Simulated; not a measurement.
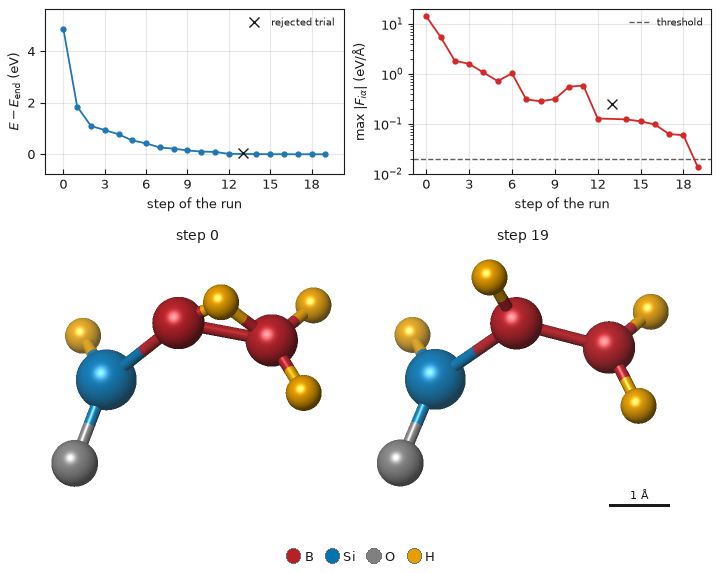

First and last geometry of a relaxation of B2SiH4O, with the history of the run. A ball-and-stick model, seen from a free direction.

The run was meant to prepare an end point of a later path (hydrogen shift) calculation, from a guessed geometry; whether the relaxed structure still is that end point isn't judged here.

All numbers below come from RKS revPBE-D4/6-31G* in the program. Settings: no spin polarisation; force threshold 0.02 eV/Å; at most 50 steps.

**What do the curves and the structures tell?**

It converged. Over 18 accepted moves (19 points after the start) the energy falls by 4.873 eV. Largest force component: 14 eV/Å at the start, 0.014 eV/Å at the end. The line search rejected the trial step at point 13 of the run, counted from 0. The largest move after the best rigid fit is that of an H atom, 1.13 Å. Largest moves by element: H 1.13 Å, B 0.27 Å, O 0.11 Å, Si 0.07 Å. Near-neighbour distances that change, for instance: B–H 1.170 → 2.554 Å, B–H 0.859 → 1.207 Å, B–Si 1.952 → 2.026 Å, O–Si 1.514 → 1.560 Å. Bonds break, among them: B–H (1.17 → 2.55 Å). Among the angles between lasting bonds that change: B–B–H 45.7° → 128.4°, Si–B–H 161.3° → 115.9°, O–Si–H 120.2° → 122.5°.

Timing: the revPBE-D4/6-31G* relaxation behind this (8 atoms in its input) took 70 s on one thread of Arm Neoverse N1, with a peak memory of 0.13 GiB. The command was `dft run input.yaml --threads 1 --pin off --max-ram 2048MiB --backend cpu --events-out ev --progress --plain --runs-dir out`. The host was shared, and the program was a development build.
